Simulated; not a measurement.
**Molecular dynamics of GeCl2F3 (part 1 of 3)**

- system: GeCl2F3, multiplicity 2
- method: UKS PBE-D4/def2-SVP

It belongs to a series of runs on one base structure; here: dynamics from the highest image of the converged band. Figures and captions count atoms from 1; the log counts them from 0 in places.

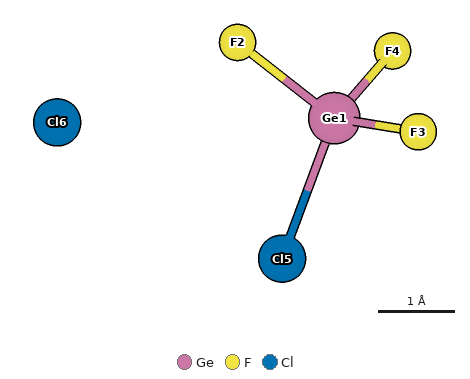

**Figure 1.** The structure as given in the input (ball-and-stick view, seen at a tilt; atoms are numbered from 1 in the order of the input). Sticks mark near contacts. Bond lengths as drawn: Cl–Ge 2.11 Å and F–Ge 1.72 to 1.74 Å.

## Key numbers

```csv
quantity,value
outcome,finished
mean temperature over the second half,171 K
trajectory,"200 steps, 100 fs"
ensemble,nve
temperature in the input,300.0 K
time step,0.5 fs
potential energy (last step),−89668.6220 eV
mean-field energy (last step),−89668.4479 eV
⟨S²⟩ (last step),0.751
largest force (length of the vector) (last step),1.438 eV/Å
hardware,"4 threads of Arm Neoverse V1, 24 GiB of memory available, shared host"
wall time,7.9 min (CPU time 30 min)
peak memory,0.26 GiB
```

## Remarks

So short a trajectory is not equilibrated.

## The input
```yaml
crystal:
  periodic: [false, false, false]
  atoms:
    - { symbol: Ge, position_ang: [0.042348, 0.081783, 0.023443] }
    - { symbol: F, position_ang: [0.447482, 0.726508, 1.589139] }
    - { symbol: F, position_ang: [1.535002, -0.139317, -0.811787] }
    - { symbol: F, position_ang: [-0.851854, 1.311179, -0.79112] }
    - { symbol: Cl, position_ang: [-1.05256, -1.721197, 0.151504] }
    - { symbol: Cl, position_ang: [-0.373117, -0.699555, 3.640722] }
magnetization:
  spin_polarized: true
  initial_magnetization: 1
basis:
  gaussian: { orbitals: def2-SVP }
hamiltonian:
  xc: pbe
  dispersion: d4
md:
  timestep: 0.5
  n_steps: 200
  ensemble: nve
  temperature: 300.0
  initial_velocities: maxwell_boltzmann
  seed: 8046
```

Launch command:
```bash
dft run input.yaml --threads 4 --pin off --max-ram 5120MiB --backend cpu --events-out ev --progress --plain --runs-dir out
```

## Log
```
Engine: dft, aarch64-unknown-linux-gnu
Functional definition: PBE
  parameter kappa = 0.804
  parameter beta = 0.06672455060314922
  exchange = pbe_x(kappa = kappa, mu = beta*pi^2/3)
  correlation = pbe_c(beta = beta)
1185 factors; their error is unknown
mean field evaluation 1: about -89663.4938 eV, gradient 4.1e1 eV
mean field evaluation 2: about -89634.3846 eV, gradient 1.0e2 eV
mean field evaluation 4: about -89668.4712 eV, gradient 5.6e0 eV
mean field evaluation 8: about -89668.5870 eV, gradient 1.5e-1 eV
mean field evaluation 16: about -89668.5020 eV, gradient 2.3e-3 eV
mean field evaluation 32: about -89668.3010 eV, gradient 3.3e0 eV
mean field -89668.50200190 eV, -3295.2566690762 hartree, gradient 1.2e-5 eV, S^2 0.751470; 6 other end points of the search recorded, 0 dependent functions left out
the calculation of the forces begins
reference -89668.50203245 eV, -3295.2566701988 hartree; 47, 46 occupied and 63, 64 virtual orbitals, 1185 factors
md step     0: t =     0.00 fs  T =   300.0 K  F+E_penalty+E_count = -89668.67333687 eV  E_kin = 0.155112 eV  conserved = -89668.51822487 eV  (127 SCF iters)
these checks for a lower state are left out or cut short: starts, cluster_reference, orbital_swaps, neighbouring_geometries, increment
1185 factors; their error is unknown
mean field -89668.50165267 eV, -3295.2566562423 hartree, gradient 7.6e-6 eV, S^2 0.751470; 0 other end points of the search recorded, 0 dependent functions left out
the calculation of the forces begins
reference -89668.50168323 eV, -3295.2566573652 hartree; 47, 46 occupied and 63, 64 virtual orbitals, 1185 factors
md step     1: t =     0.50 fs  T =   299.5 K  F+E_penalty+E_count = -89668.67309728 eV  E_kin = 0.154872 eV  conserved = -89668.51822514 eV  (39 SCF iters)
[... from here on the SCF iterations and repeated set-up lines of each step are left out, up to the last step ...]
md step     2: t =     1.00 fs  T =   298.1 K  F+E_penalty+E_count = -89668.67236941 eV  E_kin = 0.154144 eV  conserved = -89668.51822493 eV  (39 SCF iters)
md step     3: t =     1.50 fs  T =   295.8 K  F+E_penalty+E_count = -89668.67115849 eV  E_kin = 0.152934 eV  conserved = -89668.51822424 eV  (39 SCF iters)
md step     4: t =     2.00 fs  T =   292.5 K  F+E_penalty+E_count = -89668.66947738 eV  E_kin = 0.151254 eV  conserved = -89668.51822306 eV  (39 SCF iters)
md step     5: t =     2.50 fs  T =   288.4 K  F+E_penalty+E_count = -89668.66734668 eV  E_kin = 0.149125 eV  conserved = -89668.51822138 eV  (39 SCF iters)
md step     6: t =     3.00 fs  T =   283.5 K  F+E_penalty+E_count = -89668.66479471 eV  E_kin = 0.146575 eV  conserved = -89668.51821925 eV  (39 SCF iters)
md step     7: t =     3.50 fs  T =   277.8 K  F+E_penalty+E_count = -89668.66185716 eV  E_kin = 0.143640 eV  conserved = -89668.51821667 eV  (39 SCF iters)
md step     8: t =     4.00 fs  T =   271.5 K  F+E_penalty+E_count = -89668.65857668 eV  E_kin = 0.140363 eV  conserved = -89668.51821368 eV  (39 SCF iters)
md step     9: t =     4.50 fs  T =   264.6 K  F+E_penalty+E_count = -89668.65500226 eV  E_kin = 0.136792 eV  conserved = -89668.51821034 eV  (39 SCF iters)
md step    10: t =     5.00 fs  T =   257.2 K  F+E_penalty+E_count = -89668.65118836 eV  E_kin = 0.132982 eV  conserved = -89668.51820671 eV  (36 SCF iters)
md step    11: t =     5.50 fs  T =   249.5 K  F+E_penalty+E_count = -89668.64719392 eV  E_kin = 0.128991 eV  conserved = -89668.51820287 eV  (36 SCF iters)
md step    12: t =     6.00 fs  T =   241.5 K  F+E_penalty+E_count = -89668.64308116 eV  E_kin = 0.124882 eV  conserved = -89668.51819889 eV  (36 SCF iters)
md step    13: t =     6.50 fs  T =   233.5 K  F+E_penalty+E_count = -89668.63891429 eV  E_kin = 0.120719 eV  conserved = -89668.51819486 eV  (36 SCF iters)
md step    14: t =     7.00 fs  T =   225.5 K  F+E_penalty+E_count = -89668.63475806 eV  E_kin = 0.116567 eV  conserved = -89668.51819088 eV  (36 SCF iters)
md step    15: t =     7.50 fs  T =   217.6 K  F+E_penalty+E_count = -89668.63067631 eV  E_kin = 0.112489 eV  conserved = -89668.51818705 eV  (36 SCF iters)
md step    16: t =     8.00 fs  T =   209.9 K  F+E_penalty+E_count = -89668.62673047 eV  E_kin = 0.108547 eV  conserved = -89668.51818345 eV  (35 SCF iters)
md step    17: t =     8.50 fs  T =   202.7 K  F+E_penalty+E_count = -89668.62297810 eV  E_kin = 0.104798 eV  conserved = -89668.51818018 eV  (39 SCF iters)
md step    18: t =     9.00 fs  T =   195.9 K  F+E_penalty+E_count = -89668.61947139 eV  E_kin = 0.101294 eV  conserved = -89668.51817722 eV  (38 SCF iters)
md step    19: t =     9.50 fs  T =   189.7 K  F+E_penalty+E_count = -89668.61625633 eV  E_kin = 0.098082 eV  conserved = -89668.51817482 eV  (38 SCF iters)
md step    20: t =    10.00 fs  T =   184.1 K  F+E_penalty+E_count = -89668.61337106 eV  E_kin = 0.095198 eV  conserved = -89668.51817296 eV  (37 SCF iters)
md step    21: t =    10.50 fs  T =   179.2 K  F+E_penalty+E_count = -89668.61084541 eV  E_kin = 0.092674 eV  conserved = -89668.51817166 eV  (38 SCF iters)
md step    22: t =    11.00 fs  T =   175.1 K  F+E_penalty+E_count = -89668.60870018 eV  E_kin = 0.090529 eV  conserved = -89668.51817095 eV  (38 SCF iters)
md step    23: t =    11.50 fs  T =   171.7 K  F+E_penalty+E_count = -89668.60694686 eV  E_kin = 0.088776 eV  conserved = -89668.51817082 eV  (36 SCF iters)
md step    24: t =    12.00 fs  T =   169.1 K  F+E_penalty+E_count = -89668.60558759 eV  E_kin = 0.087416 eV  conserved = -89668.51817127 eV  (38 SCF iters)
md step    25: t =    12.50 fs  T =   167.2 K  F+E_penalty+E_count = -89668.60461536 eV  E_kin = 0.086443 eV  conserved = -89668.51817225 eV  (37 SCF iters)
md step    26: t =    13.00 fs  T =   166.0 K  F+E_penalty+E_count = -89668.60401456 eV  E_kin = 0.085841 eV  conserved = -89668.51817373 eV  (37 SCF iters)
md step    27: t =    13.50 fs  T =   165.5 K  F+E_penalty+E_count = -89668.60376173 eV  E_kin = 0.085586 eV  conserved = -89668.51817564 eV  (37 SCF iters)
md step    28: t =    14.00 fs  T =   165.7 K  F+E_penalty+E_count = -89668.60382654 eV  E_kin = 0.085649 eV  conserved = -89668.51817794 eV  (37 SCF iters)
md step    29: t =    14.50 fs  T =   166.3 K  F+E_penalty+E_count = -89668.60417257 eV  E_kin = 0.085992 eV  conserved = -89668.51818028 eV  (37 SCF iters)
md step    30: t =    15.00 fs  T =   167.4 K  F+E_penalty+E_count = -89668.60475959 eV  E_kin = 0.086577 eV  conserved = -89668.51818302 eV  (37 SCF iters)
md step    31: t =    15.50 fs  T =   169.0 K  F+E_penalty+E_count = -89668.60554354 eV  E_kin = 0.087358 eV  conserved = -89668.51818586 eV  (37 SCF iters)
md step    32: t =    16.00 fs  T =   170.8 K  F+E_penalty+E_count = -89668.60647869 eV  E_kin = 0.088290 eV  conserved = -89668.51818872 eV  (37 SCF iters)
md step    33: t =    16.50 fs  T =   172.8 K  F+E_penalty+E_count = -89668.60751876 eV  E_kin = 0.089327 eV  conserved = -89668.51819154 eV  (37 SCF iters)
md step    34: t =    17.00 fs  T =   174.9 K  F+E_penalty+E_count = -89668.60861815 eV  E_kin = 0.090424 eV  conserved = -89668.51819422 eV  (37 SCF iters)
md step    35: t =    17.50 fs  T =   177.0 K  F+E_penalty+E_count = -89668.60973311 eV  E_kin = 0.091536 eV  conserved = -89668.51819672 eV  (37 SCF iters)
md step    36: t =    18.00 fs  T =   179.1 K  F+E_penalty+E_count = -89668.61082272 eV  E_kin = 0.092624 eV  conserved = -89668.51819898 eV  (37 SCF iters)
md step    37: t =    18.50 fs  T =   181.1 K  F+E_penalty+E_count = -89668.61184975 eV  E_kin = 0.093649 eV  conserved = -89668.51820095 eV  (37 SCF iters)
md step    38: t =    19.00 fs  T =   182.9 K  F+E_penalty+E_count = -89668.61278135 eV  E_kin = 0.094579 eV  conserved = -89668.51820261 eV  (38 SCF iters)
md step    39: t =    19.50 fs  T =   184.5 K  F+E_penalty+E_count = -89668.61358954 eV  E_kin = 0.095386 eV  conserved = -89668.51820394 eV  (38 SCF iters)
md step    40: t =    20.00 fs  T =   185.8 K  F+E_penalty+E_count = -89668.61425156 eV  E_kin = 0.096047 eV  conserved = -89668.51820494 eV  (38 SCF iters)
md step    41: t =    20.50 fs  T =   186.7 K  F+E_penalty+E_count = -89668.61474999 eV  E_kin = 0.096544 eV  conserved = -89668.51820559 eV  (38 SCF iters)
md step    42: t =    21.00 fs  T =   187.3 K  F+E_penalty+E_count = -89668.61507279 eV  E_kin = 0.096867 eV  conserved = -89668.51820588 eV  (38 SCF iters)
md step    43: t =    21.50 fs  T =   187.6 K  F+E_penalty+E_count = -89668.61521325 eV  E_kin = 0.097007 eV  conserved = -89668.51820588 eV  (37 SCF iters)
md step    44: t =    22.00 fs  T =   187.5 K  F+E_penalty+E_count = -89668.61516958 eV  E_kin = 0.096964 eV  conserved = -89668.51820559 eV  (37 SCF iters)
md step    45: t =    22.50 fs  T =   187.1 K  F+E_penalty+E_count = -89668.61494465 eV  E_kin = 0.096740 eV  conserved = -89668.51820504 eV  (37 SCF iters)
md step    46: t =    23.00 fs  T =   186.3 K  F+E_penalty+E_count = -89668.61454543 eV  E_kin = 0.096341 eV  conserved = -89668.51820413 eV  (37 SCF iters)
md step    47: t =    23.50 fs  T =   185.2 K  F+E_penalty+E_count = -89668.61398297 eV  E_kin = 0.095780 eV  conserved = -89668.51820316 eV  (37 SCF iters)
md step    48: t =    24.00 fs  T =   183.9 K  F+E_penalty+E_count = -89668.61327114 eV  E_kin = 0.095069 eV  conserved = -89668.51820202 eV  (37 SCF iters)
md step    49: t =    24.50 fs  T =   182.2 K  F+E_penalty+E_count = -89668.61242677 eV  E_kin = 0.094226 eV  conserved = -89668.51820097 eV  (37 SCF iters)
md step    50: t =    25.00 fs  T =   180.4 K  F+E_penalty+E_count = -89668.61146814 eV  E_kin = 0.093269 eV  conserved = -89668.51819963 eV  (37 SCF iters)
md step    51: t =    25.50 fs  T =   178.4 K  F+E_penalty+E_count = -89668.61041567 eV  E_kin = 0.092217 eV  conserved = -89668.51819824 eV  (37 SCF iters)
md step    52: t =    26.00 fs  T =   176.2 K  F+E_penalty+E_count = -89668.60929057 eV  E_kin = 0.091094 eV  conserved = -89668.51819686 eV  (37 SCF iters)
md step    53: t =    26.50 fs  T =   173.9 K  F+E_penalty+E_count = -89668.60811443 eV  E_kin = 0.089919 eV  conserved = -89668.51819545 eV  (37 SCF iters)
md step    54: t =    27.00 fs  T =   171.6 K  F+E_penalty+E_count = -89668.60690828 eV  E_kin = 0.088715 eV  conserved = -89668.51819340 eV  (37 SCF iters)
md step    55: t =    27.50 fs  T =   169.2 K  F+E_penalty+E_count = -89668.60569472 eV  E_kin = 0.087503 eV  conserved = -89668.51819208 eV  (37 SCF iters)
md step    56: t =    28.00 fs  T =   166.9 K  F+E_penalty+E_count = -89668.60449346 eV  E_kin = 0.086303 eV  conserved = -89668.51819083 eV  (35 SCF iters)
md step    57: t =    28.50 fs  T =   164.7 K  F+E_penalty+E_count = -89668.60332378 eV  E_kin = 0.085134 eV  conserved = -89668.51818968 eV  (35 SCF iters)
md step    58: t =    29.00 fs  T =   162.5 K  F+E_penalty+E_count = -89668.60220346 eV  E_kin = 0.084015 eV  conserved = -89668.51818862 eV  (35 SCF iters)
md step    59: t =    29.50 fs  T =   160.5 K  F+E_penalty+E_count = -89668.60114879 eV  E_kin = 0.082961 eV  conserved = -89668.51818780 eV  (35 SCF iters)
md step    60: t =    30.00 fs  T =   158.6 K  F+E_penalty+E_count = -89668.60017376 eV  E_kin = 0.081987 eV  conserved = -89668.51818702 eV  (35 SCF iters)
md step    61: t =    30.50 fs  T =   156.9 K  F+E_penalty+E_count = -89668.59929064 eV  E_kin = 0.081104 eV  conserved = -89668.51818637 eV  (35 SCF iters)
md step    62: t =    31.00 fs  T =   155.4 K  F+E_penalty+E_count = -89668.59850937 eV  E_kin = 0.080324 eV  conserved = -89668.51818587 eV  (38 SCF iters)
md step    63: t =    31.50 fs  T =   154.1 K  F+E_penalty+E_count = -89668.59783765 eV  E_kin = 0.079652 eV  conserved = -89668.51818551 eV  (39 SCF iters)
md step    64: t =    32.00 fs  T =   153.0 K  F+E_penalty+E_count = -89668.59728080 eV  E_kin = 0.079095 eV  conserved = -89668.51818530 eV  (38 SCF iters)
md step    65: t =    32.50 fs  T =   152.1 K  F+E_penalty+E_count = -89668.59684177 eV  E_kin = 0.078657 eV  conserved = -89668.51818523 eV  (118 SCF iters)
md step    66: t =    33.00 fs  T =   151.5 K  F+E_penalty+E_count = -89668.59652114 eV  E_kin = 0.078336 eV  conserved = -89668.51818532 eV  (38 SCF iters)
md step    67: t =    33.50 fs  T =   151.1 K  F+E_penalty+E_count = -89668.59631714 eV  E_kin = 0.078132 eV  conserved = -89668.51818553 eV  (39 SCF iters)
md step    68: t =    34.00 fs  T =   150.9 K  F+E_penalty+E_count = -89668.59622573 eV  E_kin = 0.078040 eV  conserved = -89668.51818593 eV  (37 SCF iters)
md step    69: t =    34.50 fs  T =   151.0 K  F+E_penalty+E_count = -89668.59624051 eV  E_kin = 0.078054 eV  conserved = -89668.51818643 eV  (38 SCF iters)
md step    70: t =    35.00 fs  T =   151.2 K  F+E_penalty+E_count = -89668.59635306 eV  E_kin = 0.078166 eV  conserved = -89668.51818705 eV  (38 SCF iters)
md step    71: t =    35.50 fs  T =   151.6 K  F+E_penalty+E_count = -89668.59655288 eV  E_kin = 0.078365 eV  conserved = -89668.51818779 eV  (39 SCF iters)
md step    72: t =    36.00 fs  T =   152.1 K  F+E_penalty+E_count = -89668.59682757 eV  E_kin = 0.078639 eV  conserved = -89668.51818864 eV  (39 SCF iters)
md step    73: t =    36.50 fs  T =   152.7 K  F+E_penalty+E_count = -89668.59716296 eV  E_kin = 0.078973 eV  conserved = -89668.51818959 eV  (38 SCF iters)
md step    74: t =    37.00 fs  T =   153.5 K  F+E_penalty+E_count = -89668.59754335 eV  E_kin = 0.079353 eV  conserved = -89668.51819063 eV  (38 SCF iters)
md step    75: t =    37.50 fs  T =   154.3 K  F+E_penalty+E_count = -89668.59795161 eV  E_kin = 0.079760 eV  conserved = -89668.51819174 eV  (37 SCF iters)
md step    76: t =    38.00 fs  T =   155.1 K  F+E_penalty+E_count = -89668.59836947 eV  E_kin = 0.080177 eV  conserved = -89668.51819292 eV  (37 SCF iters)
md step    77: t =    38.50 fs  T =   155.9 K  F+E_penalty+E_count = -89668.59877774 eV  E_kin = 0.080584 eV  conserved = -89668.51819411 eV  (37 SCF iters)
md step    78: t =    39.00 fs  T =   156.6 K  F+E_penalty+E_count = -89668.59915682 eV  E_kin = 0.080961 eV  conserved = -89668.51819559 eV  (37 SCF iters)
md step    79: t =    39.50 fs  T =   157.2 K  F+E_penalty+E_count = -89668.59948602 eV  E_kin = 0.081289 eV  conserved = -89668.51819684 eV  (37 SCF iters)
md step    80: t =    40.00 fs  T =   157.7 K  F+E_penalty+E_count = -89668.59974530 eV  E_kin = 0.081547 eV  conserved = -89668.51819808 eV  (39 SCF iters)
md step    81: t =    40.50 fs  T =   158.0 K  F+E_penalty+E_count = -89668.59991466 eV  E_kin = 0.081715 eV  conserved = -89668.51819929 eV  (38 SCF iters)
md step    82: t =    41.00 fs  T =   158.2 K  F+E_penalty+E_count = -89668.59997544 eV  E_kin = 0.081774 eV  conserved = -89668.51820113 eV  (38 SCF iters)
md step    83: t =    41.50 fs  T =   158.0 K  F+E_penalty+E_count = -89668.59990787 eV  E_kin = 0.081706 eV  conserved = -89668.51820220 eV  (39 SCF iters)
md step    84: t =    42.00 fs  T =   157.6 K  F+E_penalty+E_count = -89668.59969559 eV  E_kin = 0.081492 eV  conserved = -89668.51820314 eV  (38 SCF iters)
md step    85: t =    42.50 fs  T =   156.9 K  F+E_penalty+E_count = -89668.59932342 eV  E_kin = 0.081119 eV  conserved = -89668.51820398 eV  (38 SCF iters)
md step    86: t =    43.00 fs  T =   155.8 K  F+E_penalty+E_count = -89668.59877826 eV  E_kin = 0.080574 eV  conserved = -89668.51820466 eV  (38 SCF iters)
md step    87: t =    43.50 fs  T =   154.4 K  F+E_penalty+E_count = -89668.59804956 eV  E_kin = 0.079844 eV  conserved = -89668.51820518 eV  (38 SCF iters)
md step    88: t =    44.00 fs  T =   152.6 K  F+E_penalty+E_count = -89668.59712973 eV  E_kin = 0.078924 eV  conserved = -89668.51820549 eV  (38 SCF iters)
md step    89: t =    44.50 fs  T =   150.5 K  F+E_penalty+E_count = -89668.59601443 eV  E_kin = 0.077809 eV  conserved = -89668.51820558 eV  (39 SCF iters)
md step    90: t =    45.00 fs  T =   148.0 K  F+E_penalty+E_count = -89668.59470292 eV  E_kin = 0.076497 eV  conserved = -89668.51820544 eV  (39 SCF iters)
md step    91: t =    45.50 fs  T =   145.0 K  F+E_penalty+E_count = -89668.59319830 eV  E_kin = 0.074993 eV  conserved = -89668.51820504 eV  (38 SCF iters)
md step    92: t =    46.00 fs  T =   141.8 K  F+E_penalty+E_count = -89668.59150778 eV  E_kin = 0.073303 eV  conserved = -89668.51820438 eV  (38 SCF iters)
md step    93: t =    46.50 fs  T =   138.2 K  F+E_penalty+E_count = -89668.58964274 eV  E_kin = 0.071439 eV  conserved = -89668.51820341 eV  (39 SCF iters)
md step    94: t =    47.00 fs  T =   134.3 K  F+E_penalty+E_count = -89668.58761900 eV  E_kin = 0.069417 eV  conserved = -89668.51820220 eV  (38 SCF iters)
md step    95: t =    47.50 fs  T =   130.1 K  F+E_penalty+E_count = -89668.58545651 eV  E_kin = 0.067256 eV  conserved = -89668.51820074 eV  (39 SCF iters)
md step    96: t =    48.00 fs  T =   125.7 K  F+E_penalty+E_count = -89668.58317943 eV  E_kin = 0.064980 eV  conserved = -89668.51819903 eV  (39 SCF iters)
md step    97: t =    48.50 fs  T =   121.1 K  F+E_penalty+E_count = -89668.58081584 eV  E_kin = 0.062619 eV  conserved = -89668.51819709 eV  (39 SCF iters)
md step    98: t =    49.00 fs  T =   116.4 K  F+E_penalty+E_count = -89668.57839741 eV  E_kin = 0.060202 eV  conserved = -89668.51819493 eV  (39 SCF iters)
md step    99: t =    49.50 fs  T =   111.7 K  F+E_penalty+E_count = -89668.57595900 eV  E_kin = 0.057766 eV  conserved = -89668.51819262 eV  (39 SCF iters)
md step   100: t =    50.00 fs  T =   107.0 K  F+E_penalty+E_count = -89668.57353803 eV  E_kin = 0.055348 eV  conserved = -89668.51819019 eV  (39 SCF iters)
md step   101: t =    50.50 fs  T =   102.5 K  F+E_penalty+E_count = -89668.57117385 eV  E_kin = 0.052986 eV  conserved = -89668.51818768 eV  (38 SCF iters)
md step   102: t =    51.00 fs  T =    98.1 K  F+E_penalty+E_count = -89668.56890701 eV  E_kin = 0.050722 eV  conserved = -89668.51818511 eV  (38 SCF iters)
md step   103: t =    51.50 fs  T =    94.0 K  F+E_penalty+E_count = -89668.56677851 eV  E_kin = 0.048596 eV  conserved = -89668.51818259 eV  (39 SCF iters)
```
